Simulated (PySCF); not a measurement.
The calculation's input:

```
{"job": {"kind": "uv", "xc": "PBE0", "basis": "def2-SVPD", "nstates": 6, "ntriplets": 2}, "charge": 0, "multiplicity": 1}
C     -1.905775     0.760046    -0.490124
O     -0.557092     0.465585    -0.812883
C      0.000095    -0.549278    -0.091174
F     -0.567886    -1.765079    -0.459120
C      1.500347    -0.616426    -0.390366
C      2.194512     0.441055     0.298134
N      2.735311     1.274688     0.860670
H     -2.000209     1.016837     0.569851
H     -2.178840     1.614572    -1.103287
H     -2.557860    -0.086608    -0.720267
H     -0.200995    -0.464477     0.993739
H      1.890917    -1.584132    -0.065709
H      1.643090    -0.506297    -1.468440
```

Command:

```sh
OMP_NUM_THREADS=1 python probes_run.py task.json out
```

Geometry: GFN2-xTB.

Computed with PBE0/def2-SVPD, SCF density, gas phase (PySCF).

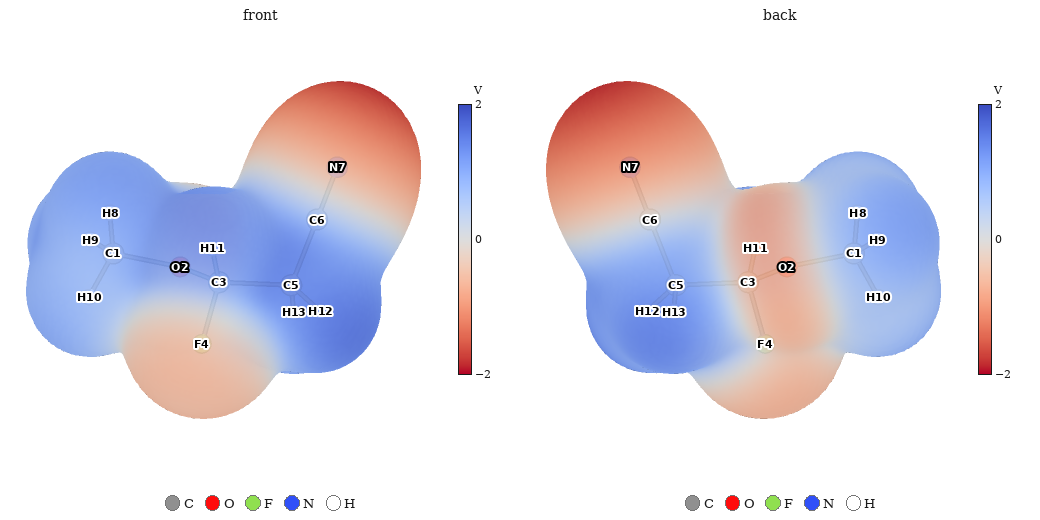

C₄H₆FNO. The molecular electrostatic potential painted on the density surface at 0.002 e/bohr³, seen from the front and from behind; the colour scale runs from red (negative) to blue (positive).

Question: Describe the electrostatic potential map.

Answer: The most negative region (about −1.8 V, or −42 kcal/mol for a unit charge) lies over N7, the most positive (about +1.5 V, or +35 kcal/mol for a unit charge) over H12. N7 is a likely acceptor of a hydrogen bond.

The TDDFT PBE0/def2-SVPD run behind this (13 atoms in its input) took 27 s of wall time on one thread of Arm Neoverse V2, with a peak memory of 0.78 GiB. The host was shared with other jobs.
